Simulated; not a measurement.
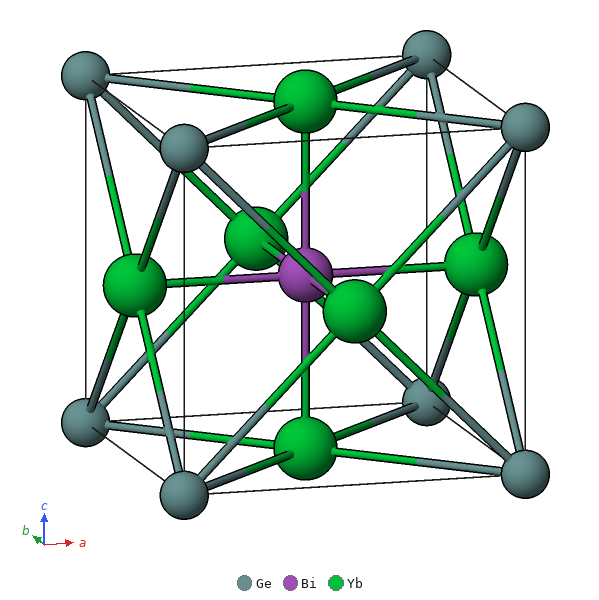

An orthographic ball-and-stick view of the structure, slightly off an axis. The wireframe shows the simulation cell.

```yaml
crystal:
  lattice:
    - [5.06039, 0.00000, 0.00000]
    - [0.00000, 5.06039, 0.00000]
    - [0.00000, 0.00000, 5.06039]
  atoms:
    - { symbol: Ge, position: [0.00000, 0.00000, 0.00000] }
    - { symbol: Bi, position: [0.50000, 0.50000, 0.50000] }
    - { symbol: Yb, position: [0.00000, 0.50000, 0.50000] }
    - { symbol: Yb, position: [0.50000, 0.00000, 0.50000] }
    - { symbol: Yb, position: [0.50000, 0.50000, 0.00000] }
```

All computed values are from DFT, PAW plane waves, PBE. Settings: a 420 eV plane-wave basis, a 5×5×5 mesh of k-points, Fermi-Dirac smearing of 0.1 eV, no spin polarisation (a spin-restricted run, not always the ground state). The pressure of the cell is 29 GPa.

**How are the electrons shared out in a Bader analysis?**

Yb +1.10 e; Ge -1.70 e; Bi -1.59 e.

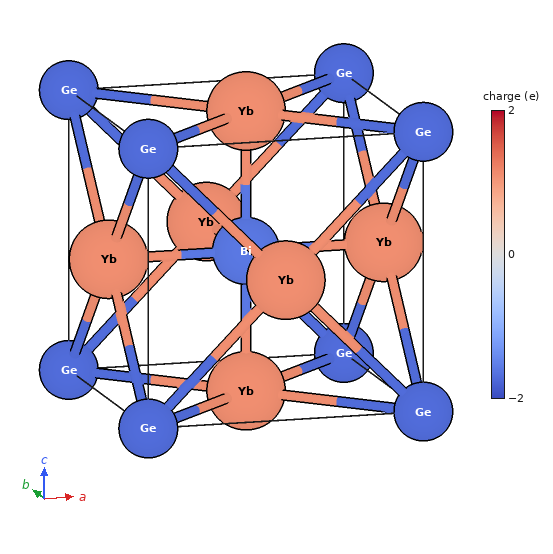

The atoms coloured by those charges.

The model is a generated cell, made by putting these elements into a known structure type (the compound may or may not exist in this form); its atoms and cell weren't optimised. It was run through an electronic-structure code as a DFT input.

At this level of theory the cell isn't at rest (compressed, at 29 GPa), so its distances can differ from those at equilibrium, the more so the softer the solid.

The run behind this (5 atoms in its input) took 84 s on one thread (processor not recorded). The program was a development build.
